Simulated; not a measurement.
## Molecular dynamics of Si₂H₆ (part 1 of 5)

System: Si₂H₆.
Method: RKS B3LYP/def2-SVP.

It belongs to a series of runs on one base structure; here: dynamics from the highest image of the converged band. Figures and captions count atoms from 1; the log counts them from 0 in places.

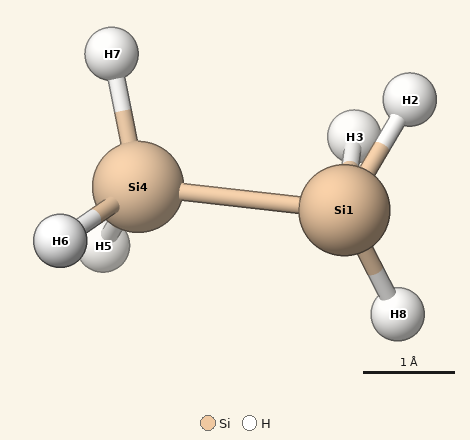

**Figure 1.** The structure as given in the input (ball-and-stick view, seen at a tilt; atoms are numbered from 1 in the order of the input). Bond lengths as drawn: H–Si 1.49 to 1.66 Å and Si–Si 2.37 Å.

Input file:
```yaml
crystal:
  periodic: [false, false, false]
  atoms:
    - { symbol: Si, position_ang: [-0.020653, 0.169693, 0.844267] }
    - { symbol: H, position_ang: [1.359596, -0.179947, 0.204731] }
    - { symbol: H, position_ang: [0.673, -0.193162, -0.625217] }
    - { symbol: Si, position_ang: [-0.914662, 1.839488, -0.573163] }
    - { symbol: H, position_ang: [-1.725288, 1.334525, -1.720504] }
    - { symbol: H, position_ang: [-1.794896, 2.732775, 0.238196] }
    - { symbol: H, position_ang: [0.223675, 2.654305, -1.094256] }
    - { symbol: H, position_ang: [-0.777972, -1.109074, 0.621746] }
basis:
  gaussian: { orbitals: def2-SVP }
hamiltonian:
  xc: b3lyp
md:
  timestep: 0.5
  n_steps: 200
  ensemble: nve
  temperature: 100.0
  initial_velocities: maxwell_boltzmann
  seed: 5111
```

Launch command:
```bash
dft run input.yaml --threads 1 --pin off --max-ram 2048MiB --backend cpu --events-out ev --progress --plain --runs-dir out
```

Output:
```
Engine: dft, aarch64-unknown-linux-gnu
Functional definition: B3LYP
  parameter a0 = 0.2
  parameter ax = 0.72
  parameter ac = 0.81
  exchange = (1 - a0 - ax)*slater_x + ax*b88_x + a0*exact_x
  correlation = (1 - ac)*vwn_rpa_c + ac*lyp_c
680 factors; integrals over basis functions are off by at most 2.7e-4 eV
mean field evaluation 1: about -15845.9936 eV, gradient 1.1e1 eV
mean field evaluation 2: about -15846.3834 eV, gradient 5.6e0 eV
mean field evaluation 4: about -15846.5202 eV, gradient 4.6e-1 eV
mean field evaluation 8: about -15846.5197 eV, gradient 5.4e-3 eV
mean field -15846.51966703 eV, -582.3488566064 hartree, gradient 1.6e-5 eV, S^2 0.000000; 0 other end points of the search recorded, 0 dependent functions left out
the calculation of the forces begins
reference -15846.51990806 eV, -582.3488654641 hartree; 17, 17 occupied and 49, 49 virtual orbitals, 680 factors
md step     0: t =     0.00 fs  T =   100.0 K  F+E_penalty+E_count = -15846.51966703 eV  E_kin = 0.077556 eV  conserved = -15846.44211103 eV  (21 SCF iters)
these checks for a lower state are left out or cut short: starts, cluster_reference, orbital_swaps, neighbouring_geometries, increment
680 factors; integrals over basis functions are off by at most 2.8e-4 eV
mean field evaluation 16: about -15846.5189 eV, gradient 1.3e-2 eV
mean field -15846.51890776 eV, -582.3488287038 hartree, gradient 1.8e-5 eV, S^2 0.000000; 0 other end points of the search recorded, 0 dependent functions left out
the calculation of the forces begins
reference -15846.51914873 eV, -582.3488375594 hartree; 17, 17 occupied and 49, 49 virtual orbitals, 680 factors
md step     1: t =     0.50 fs  T =    99.0 K  F+E_penalty+E_count = -15846.51890776 eV  E_kin = 0.076804 eV  conserved = -15846.44210333 eV  (21 SCF iters)
[... from here on the SCF iterations and repeated set-up lines of each step are left out, up to the last step ...]
md step     2: t =     1.00 fs  T =    96.3 K  F+E_penalty+E_count = -15846.51679232 eV  E_kin = 0.074709 eV  conserved = -15846.44208337 eV  (21 SCF iters)
md step     3: t =     1.50 fs  T =    92.3 K  F+E_penalty+E_count = -15846.51363343 eV  E_kin = 0.071580 eV  conserved = -15846.44205376 eV  (21 SCF iters)
md step     4: t =     2.00 fs  T =    87.5 K  F+E_penalty+E_count = -15846.50989743 eV  E_kin = 0.067878 eV  conserved = -15846.44201913 eV  (21 SCF iters)
md step     5: t =     2.50 fs  T =    82.7 K  F+E_penalty+E_count = -15846.50613637 eV  E_kin = 0.064153 eV  conserved = -15846.44198360 eV  (20 SCF iters)
md step     6: t =     3.00 fs  T =    78.6 K  F+E_penalty+E_count = -15846.50291109 eV  E_kin = 0.060958 eV  conserved = -15846.44195268 eV  (21 SCF iters)
md step     7: t =     3.50 fs  T =    75.8 K  F+E_penalty+E_count = -15846.50070989 eV  E_kin = 0.058779 eV  conserved = -15846.44193043 eV  (20 SCF iters)
md step     8: t =     4.00 fs  T =    74.7 K  F+E_penalty+E_count = -15846.49988496 eV  E_kin = 0.057966 eV  conserved = -15846.44191916 eV  (21 SCF iters)
md step     9: t =     4.50 fs  T =    75.7 K  F+E_penalty+E_count = -15846.50061585 eV  E_kin = 0.058697 eV  conserved = -15846.44191893 eV  (21 SCF iters)
md step    10: t =     5.00 fs  T =    78.6 K  F+E_penalty+E_count = -15846.50290824 eV  E_kin = 0.060981 eV  conserved = -15846.44192770 eV  (21 SCF iters)
md step    11: t =     5.50 fs  T =    83.4 K  F+E_penalty+E_count = -15846.50662717 eV  E_kin = 0.064686 eV  conserved = -15846.44194151 eV  (21 SCF iters)
md step    12: t =     6.00 fs  T =    89.7 K  F+E_penalty+E_count = -15846.51155857 eV  E_kin = 0.069604 eV  conserved = -15846.44195503 eV  (21 SCF iters)
md step    13: t =     6.50 fs  T =    97.4 K  F+E_penalty+E_count = -15846.51748894 eV  E_kin = 0.075525 eV  conserved = -15846.44196407 eV  (21 SCF iters)
md step    14: t =     7.00 fs  T =   106.1 K  F+E_penalty+E_count = -15846.52428291 eV  E_kin = 0.082319 eV  conserved = -15846.44196392 eV  (21 SCF iters)
md step    15: t =     7.50 fs  T =   116.0 K  F+E_penalty+E_count = -15846.53195402 eV  E_kin = 0.090002 eV  conserved = -15846.44195187 eV  (21 SCF iters)
md step    16: t =     8.00 fs  T =   127.4 K  F+E_penalty+E_count = -15846.54071074 eV  E_kin = 0.098784 eV  conserved = -15846.44192642 eV  (21 SCF iters)
md step    17: t =     8.50 fs  T =   140.7 K  F+E_penalty+E_count = -15846.55097707 eV  E_kin = 0.109088 eV  conserved = -15846.44188902 eV  (21 SCF iters)
md step    18: t =     9.00 fs  T =   156.7 K  F+E_penalty+E_count = -15846.56337826 eV  E_kin = 0.121537 eV  conserved = -15846.44184164 eV  (22 SCF iters)
md step    19: t =     9.50 fs  T =   176.5 K  F+E_penalty+E_count = -15846.57870114 eV  E_kin = 0.136912 eV  conserved = -15846.44178915 eV  (22 SCF iters)
md step    20: t =    10.00 fs  T =   201.3 K  F+E_penalty+E_count = -15846.59782357 eV  E_kin = 0.156086 eV  conserved = -15846.44173741 eV  (22 SCF iters)
md step    21: t =    10.50 fs  T =   232.0 K  F+E_penalty+E_count = -15846.62162516 eV  E_kin = 0.179933 eV  conserved = -15846.44169262 eV  (22 SCF iters)
md step    22: t =    11.00 fs  T =   269.8 K  F+E_penalty+E_count = -15846.65088827 eV  E_kin = 0.209225 eV  conserved = -15846.44166285 eV  (23 SCF iters)
md step    23: t =    11.50 fs  T =   315.3 K  F+E_penalty+E_count = -15846.68619149 eV  E_kin = 0.244539 eV  conserved = -15846.44165285 eV  (22 SCF iters)
md step    24: t =    12.00 fs  T =   369.0 K  F+E_penalty+E_count = -15846.72782249 eV  E_kin = 0.286155 eV  conserved = -15846.44166726 eV  (22 SCF iters)
md step    25: t =    12.50 fs  T =   430.7 K  F+E_penalty+E_count = -15846.77571006 eV  E_kin = 0.334001 eV  conserved = -15846.44170952 eV  (23 SCF iters)
md step    26: t =    13.00 fs  T =   499.8 K  F+E_penalty+E_count = -15846.82938786 eV  E_kin = 0.387609 eV  conserved = -15846.44177856 eV  (22 SCF iters)
md step    27: t =    13.50 fs  T =   575.2 K  F+E_penalty+E_count = -15846.88800503 eV  E_kin = 0.446134 eV  conserved = -15846.44187118 eV  (22 SCF iters)
md step    28: t =    14.00 fs  T =   655.5 K  F+E_penalty+E_count = -15846.95037723 eV  E_kin = 0.508396 eV  conserved = -15846.44198144 eV  (23 SCF iters)
md step    29: t =    14.50 fs  T =   738.8 K  F+E_penalty+E_count = -15847.01507792 eV  E_kin = 0.572977 eV  conserved = -15846.44210083 eV  (21 SCF iters)
md step    30: t =    15.00 fs  T =   823.1 K  F+E_penalty+E_count = -15847.08056181 eV  E_kin = 0.638340 eV  conserved = -15846.44222173 eV  (21 SCF iters)
md step    31: t =    15.50 fs  T =   906.4 K  F+E_penalty+E_count = -15847.14529352 eV  E_kin = 0.702959 eV  conserved = -15846.44233438 eV  (21 SCF iters)
md step    32: t =    16.00 fs  T =   987.0 K  F+E_penalty+E_count = -15847.20787560 eV  E_kin = 0.765443 eV  conserved = -15846.44243278 eV  (21 SCF iters)
md step    33: t =    16.50 fs  T =  1063.3 K  F+E_penalty+E_count = -15847.26714109 eV  E_kin = 0.824628 eV  conserved = -15846.44251294 eV  (21 SCF iters)
md step    34: t =    17.00 fs  T =  1134.2 K  F+E_penalty+E_count = -15847.32221083 eV  E_kin = 0.879637 eV  conserved = -15846.44257353 eV  (21 SCF iters)
md step    35: t =    17.50 fs  T =  1199.0 K  F+E_penalty+E_count = -15847.37250997 eV  E_kin = 0.929894 eV  conserved = -15846.44261564 eV  (21 SCF iters)
md step    36: t =    18.00 fs  T =  1257.3 K  F+E_penalty+E_count = -15847.41774785 eV  E_kin = 0.975106 eV  conserved = -15846.44264172 eV  (21 SCF iters)
md step    37: t =    18.50 fs  T =  1309.0 K  F+E_penalty+E_count = -15847.45787489 eV  E_kin = 1.015219 eV  conserved = -15846.44265591 eV  (21 SCF iters)
md step    38: t =    19.00 fs  T =  1354.3 K  F+E_penalty+E_count = -15847.49302779 eV  E_kin = 1.050368 eV  conserved = -15846.44266003 eV  (21 SCF iters)
md step    39: t =    19.50 fs  T =  1393.6 K  F+E_penalty+E_count = -15847.52348665 eV  E_kin = 1.080830 eV  conserved = -15846.44265636 eV  (21 SCF iters)
md step    40: t =    20.00 fs  T =  1427.4 K  F+E_penalty+E_count = -15847.54964198 eV  E_kin = 1.106996 eV  conserved = -15846.44264642 eV  (22 SCF iters)
md step    41: t =    20.50 fs  T =  1456.2 K  F+E_penalty+E_count = -15847.57198171 eV  E_kin = 1.129352 eV  conserved = -15846.44262922 eV  (21 SCF iters)
md step    42: t =    21.00 fs  T =  1480.9 K  F+E_penalty+E_count = -15847.59109900 eV  E_kin = 1.148494 eV  conserved = -15846.44260450 eV  (21 SCF iters)
md step    43: t =    21.50 fs  T =  1502.3 K  F+E_penalty+E_count = -15847.60769793 eV  E_kin = 1.165126 eV  conserved = -15846.44257238 eV  (21 SCF iters)
md step    44: t =    22.00 fs  T =  1521.6 K  F+E_penalty+E_count = -15847.62259146 eV  E_kin = 1.180057 eV  conserved = -15846.44253420 eV  (21 SCF iters)
md step    45: t =    22.50 fs  T =  1539.8 K  F+E_penalty+E_count = -15847.63668233 eV  E_kin = 1.194191 eV  conserved = -15846.44249135 eV  (21 SCF iters)
md step    46: t =    23.00 fs  T =  1558.2 K  F+E_penalty+E_count = -15847.65092581 eV  E_kin = 1.208477 eV  conserved = -15846.44244837 eV  (21 SCF iters)
md step    47: t =    23.50 fs  T =  1578.0 K  F+E_penalty+E_count = -15847.66626439 eV  E_kin = 1.223854 eV  conserved = -15846.44241044 eV  (21 SCF iters)
md step    48: t =    24.00 fs  T =  1600.4 K  F+E_penalty+E_count = -15847.68355130 eV  E_kin = 1.241171 eV  conserved = -15846.44238062 eV  (20 SCF iters)
md step    49: t =    24.50 fs  T =  1626.1 K  F+E_penalty+E_count = -15847.70347945 eV  E_kin = 1.261116 eV  conserved = -15846.44236356 eV  (20 SCF iters)
md step    50: t =    25.00 fs  T =  1655.8 K  F+E_penalty+E_count = -15847.72650987 eV  E_kin = 1.284147 eV  conserved = -15846.44236257 eV  (20 SCF iters)
md step    51: t =    25.50 fs  T =  1689.7 K  F+E_penalty+E_count = -15847.75282039 eV  E_kin = 1.310442 eV  conserved = -15846.44237837 eV  (20 SCF iters)
md step    52: t =    26.00 fs  T =  1727.6 K  F+E_penalty+E_count = -15847.78228444 eV  E_kin = 1.339874 eV  conserved = -15846.44241071 eV  (20 SCF iters)
md step    53: t =    26.50 fs  T =  1769.1 K  F+E_penalty+E_count = -15847.81447156 eV  E_kin = 1.372014 eV  conserved = -15846.44245761 eV  (20 SCF iters)
md step    54: t =    27.00 fs  T =  1813.1 K  F+E_penalty+E_count = -15847.84867219 eV  E_kin = 1.406155 eV  conserved = -15846.44251728 eV  (20 SCF iters)
md step    55: t =    27.50 fs  T =  1858.5 K  F+E_penalty+E_count = -15847.88393979 eV  E_kin = 1.441354 eV  conserved = -15846.44258604 eV  (20 SCF iters)
md step    56: t =    28.00 fs  T =  1903.8 K  F+E_penalty+E_count = -15847.91915009 eV  E_kin = 1.476489 eV  conserved = -15846.44266067 eV  (20 SCF iters)
md step    57: t =    28.50 fs  T =  1947.4 K  F+E_penalty+E_count = -15847.95306239 eV  E_kin = 1.510324 eV  conserved = -15846.44273830 eV  (20 SCF iters)
md step    58: t =    29.00 fs  T =  1987.7 K  F+E_penalty+E_count = -15847.98438757 eV  E_kin = 1.541573 eV  conserved = -15846.44281425 eV  (20 SCF iters)
md step    59: t =    29.50 fs  T =  2023.0 K  F+E_penalty+E_count = -15848.01187598 eV  E_kin = 1.568992 eV  conserved = -15846.44288403 eV  (20 SCF iters)
md step    60: t =    30.00 fs  T =  2052.0 K  F+E_penalty+E_count = -15848.03441567 eV  E_kin = 1.591474 eV  conserved = -15846.44294139 eV  (20 SCF iters)
md step    61: t =    30.50 fs  T =  2073.5 K  F+E_penalty+E_count = -15848.05113880 eV  E_kin = 1.608158 eV  conserved = -15846.44298048 eV  (20 SCF iters)
md step    62: t =    31.00 fs  T =  2086.9 K  F+E_penalty+E_count = -15848.06151854 eV  E_kin = 1.618521 eV  conserved = -15846.44299715 eV  (21 SCF iters)
md step    63: t =    31.50 fs  T =  2092.0 K  F+E_penalty+E_count = -15848.06544196 eV  E_kin = 1.622455 eV  conserved = -15846.44298738 eV  (20 SCF iters)
md step    64: t =    32.00 fs  T =  2089.2 K  F+E_penalty+E_count = -15848.06325043 eV  E_kin = 1.620298 eV  conserved = -15846.44295247 eV  (20 SCF iters)
md step    65: t =    32.50 fs  T =  2079.5 K  F+E_penalty+E_count = -15848.05571169 eV  E_kin = 1.612814 eV  conserved = -15846.44289766 eV  (20 SCF iters)
md step    66: t =    33.00 fs  T =  2064.4 K  F+E_penalty+E_count = -15848.04393297 eV  E_kin = 1.601103 eV  conserved = -15846.44283029 eV  (20 SCF iters)
md step    67: t =    33.50 fs  T =  2045.6 K  F+E_penalty+E_count = -15848.02923719 eV  E_kin = 1.586479 eV  conserved = -15846.44275842 eV  (20 SCF iters)
md step    68: t =    34.00 fs  T =  2024.8 K  F+E_penalty+E_count = -15848.01301612 eV  E_kin = 1.570324 eV  conserved = -15846.44269166 eV  (20 SCF iters)
md step    69: t =    34.50 fs  T =  2003.6 K  F+E_penalty+E_count = -15847.99657579 eV  E_kin = 1.553938 eV  conserved = -15846.44263731 eV  (20 SCF iters)
md step    70: t =    35.00 fs  T =  1983.6 K  F+E_penalty+E_count = -15847.98101382 eV  E_kin = 1.538414 eV  conserved = -15846.44259937 eV  (20 SCF iters)
md step    71: t =    35.50 fs  T =  1965.8 K  F+E_penalty+E_count = -15847.96714186 eV  E_kin = 1.524562 eV  conserved = -15846.44257977 eV  (20 SCF iters)
md step    72: t =    36.00 fs  T =  1950.7 K  F+E_penalty+E_count = -15847.95545233 eV  E_kin = 1.512875 eV  conserved = -15846.44257722 eV  (20 SCF iters)
md step    73: t =    36.50 fs  T =  1938.7 K  F+E_penalty+E_count = -15847.94613328 eV  E_kin = 1.503545 eV  conserved = -15846.44258849 eV  (20 SCF iters)
md step    74: t =    37.00 fs  T =  1929.6 K  F+E_penalty+E_count = -15847.93911550 eV  E_kin = 1.496507 eV  conserved = -15846.44260862 eV  (20 SCF iters)
md step    75: t =    37.50 fs  T =  1923.1 K  F+E_penalty+E_count = -15847.93413879 eV  E_kin = 1.491504 eV  conserved = -15846.44263440 eV  (20 SCF iters)
md step    76: t =    38.00 fs  T =  1918.8 K  F+E_penalty+E_count = -15847.93081246 eV  E_kin = 1.488151 eV  conserved = -15846.44266194 eV  (20 SCF iters)
md step    77: t =    38.50 fs  T =  1916.0 K  F+E_penalty+E_count = -15847.92866779 eV  E_kin = 1.485978 eV  conserved = -15846.44268957 eV  (20 SCF iters)
md step    78: t =    39.00 fs  T =  1914.1 K  F+E_penalty+E_count = -15847.92718379 eV  E_kin = 1.484466 eV  conserved = -15846.44271774 eV  (20 SCF iters)
md step    79: t =    39.50 fs  T =  1912.2 K  F+E_penalty+E_count = -15847.92578458 eV  E_kin = 1.483038 eV  conserved = -15846.44274691 eV  (20 SCF iters)
md step    80: t =    40.00 fs  T =  1909.6 K  F+E_penalty+E_count = -15847.92382075 eV  E_kin = 1.481041 eV  conserved = -15846.44277942 eV  (20 SCF iters)
md step    81: t =    40.50 fs  T =  1905.4 K  F+E_penalty+E_count = -15847.92053860 eV  E_kin = 1.477722 eV  conserved = -15846.44281673 eV  (20 SCF iters)
md step    82: t =    41.00 fs  T =  1898.2 K  F+E_penalty+E_count = -15847.91505841 eV  E_kin = 1.472199 eV  conserved = -15846.44285909 eV  (20 SCF iters)
md step    83: t =    41.50 fs  T =  1887.0 K  F+E_penalty+E_count = -15847.90637451 eV  E_kin = 1.463470 eV  conserved = -15846.44290464 eV  (21 SCF iters)
md step    84: t =    42.00 fs  T =  1870.2 K  F+E_penalty+E_count = -15847.89339206 eV  E_kin = 1.450445 eV  conserved = -15846.44294737 eV  (20 SCF iters)
md step    85: t =    42.50 fs  T =  1846.4 K  F+E_penalty+E_count = -15847.87501247 eV  E_kin = 1.432032 eV  conserved = -15846.44298095 eV  (20 SCF iters)
md step    86: t =    43.00 fs  T =  1814.5 K  F+E_penalty+E_count = -15847.85025110 eV  E_kin = 1.407256 eV  conserved = -15846.44299491 eV  (20 SCF iters)
md step    87: t =    43.50 fs  T =  1773.4 K  F+E_penalty+E_count = -15847.81839572 eV  E_kin = 1.375415 eV  conserved = -15846.44298108 eV  (21 SCF iters)
md step    88: t =    44.00 fs  T =  1722.9 K  F+E_penalty+E_count = -15847.77916091 eV  E_kin = 1.336229 eV  conserved = -15846.44293219 eV  (21 SCF iters)
md step    89: t =    44.50 fs  T =  1663.3 K  F+E_penalty+E_count = -15847.73281620 eV  E_kin = 1.289972 eV  conserved = -15846.44284411 eV  (21 SCF iters)
md step    90: t =    45.00 fs  T =  1595.7 K  F+E_penalty+E_count = -15847.68025967 eV  E_kin = 1.237542 eV  conserved = -15846.44271805 eV  (21 SCF iters)
md step    91: t =    45.50 fs  T =  1522.1 K  F+E_penalty+E_count = -15847.62300946 eV  E_kin = 1.180446 eV  conserved = -15846.44256391 eV  (21 SCF iters)
md step    92: t =    46.00 fs  T =  1445.0 K  F+E_penalty+E_count = -15847.56308607 eV  E_kin = 1.120691 eV  conserved = -15846.44239491 eV  (21 SCF iters)
md step    93: t =    46.50 fs  T =  1367.5 K  F+E_penalty+E_count = -15847.50281732 eV  E_kin = 1.060590 eV  conserved = -15846.44222713 eV  (21 SCF iters)
md step    94: t =    47.00 fs  T =  1292.6 K  F+E_penalty+E_count = -15847.44459476 eV  E_kin = 1.002519 eV  conserved = -15846.44207576 eV  (21 SCF iters)
md step    95: t =    47.50 fs  T =  1223.2 K  F+E_penalty+E_count = -15847.39062820 eV  E_kin = 0.948673 eV  conserved = -15846.44195483 eV  (21 SCF iters)
md step    96: t =    48.00 fs  T =  1161.6 K  F+E_penalty+E_count = -15847.34273601 eV  E_kin = 0.900865 eV  conserved = -15846.44187103 eV  (21 SCF iters)
md step    97: t =    48.50 fs  T =  1109.4 K  F+E_penalty+E_count = -15847.30222337 eV  E_kin = 0.860398 eV  conserved = -15846.44182565 eV  (21 SCF iters)
md step    98: t =    49.00 fs  T =  1067.7 K  F+E_penalty+E_count = -15847.26984854 eV  E_kin = 0.828035 eV  conserved = -15846.44181366 eV  (21 SCF iters)
md step    99: t =    49.50 fs  T =  1036.7 K  F+E_penalty+E_count = -15847.24587157 eV  E_kin = 0.804043 eV  conserved = -15846.44182866 eV  (21 SCF iters)
md step   100: t =    50.00 fs  T =  1016.4 K  F+E_penalty+E_count = -15847.23014724 eV  E_kin = 0.788285 eV  conserved = -15846.44186247 eV  (21 SCF iters)
md step   101: t =    50.50 fs  T =  1006.2 K  F+E_penalty+E_count = -15847.22224194 eV  E_kin = 0.780334 eV  conserved = -15846.44190752 eV  (20 SCF iters)
md step   102: t =    51.00 fs  T =  1005.2 K  F+E_penalty+E_count = -15847.22154724 eV  E_kin = 0.779589 eV  conserved = -15846.44195792 eV  (20 SCF iters)
md step   103: t =    51.50 fs  T =  1012.6 K  F+E_penalty+E_count = -15847.22737498 eV  E_kin = 0.785367 eV  conserved = -15846.44200845 eV  (20 SCF iters)
md step   104: t =    52.00 fs  T =  1027.6 K  F+E_penalty+E_count = -15847.23903094 eV  E_kin = 0.796976 eV  conserved = -15846.44205521 eV  (23 SCF iters)
md step   105: t =    52.50 fs  T =  1049.3 K  F+E_penalty+E_count = -15847.25586611 eV  E_kin = 0.813768 eV  conserved = -15846.44209803 eV  (20 SCF iters)
md step   106: t =    53.00 fs  T =  1076.9 K  F+E_penalty+E_count = -15847.27729763 eV  E_kin = 0.835162 eV  conserved = -15846.44213583 eV  (20 SCF iters)
md step   107: t =    53.50 fs  T =  1109.7 K  F+E_penalty+E_count = -15847.30281665 eV  E_kin = 0.860647 eV  conserved = -15846.44216938 eV  (20 SCF iters)
md step   108: t =    54.00 fs  T =  1147.3 K  F+E_penalty+E_count = -15847.33197425 eV  E_kin = 0.889774 eV  conserved = -15846.44220062 eV  (20 SCF iters)
md step   109: t =    54.50 fs  T =  1189.0 K  F+E_penalty+E_count = -15847.36435067 eV  E_kin = 0.922118 eV  conserved = -15846.44223258 eV  (20 SCF iters)
md step   110: t =    55.00 fs  T =  1234.3 K  F+E_penalty+E_count = -15847.39950968 eV  E_kin = 0.957241 eV  conserved = -15846.44226882 eV  (20 SCF iters)
md step   111: t =    55.50 fs  T =  1282.5 K  F+E_penalty+E_count = -15847.43694394 eV  E_kin = 0.994632 eV  conserved = -15846.44231172 eV  (20 SCF iters)
md step   112: t =    56.00 fs  T =  1332.8 K  F+E_penalty+E_count = -15847.47602640 eV  E_kin = 1.033663 eV  conserved = -15846.44236387 eV  (20 SCF iters)
```

Time and hardware: the B3LYP/def2-SVP dynamics run behind this (8 atoms in its input) took 5.1 min (wall time) on one thread of Arm Neoverse V1, with a peak memory of 0.11 GiB. The host was shared, and the program was a development build.
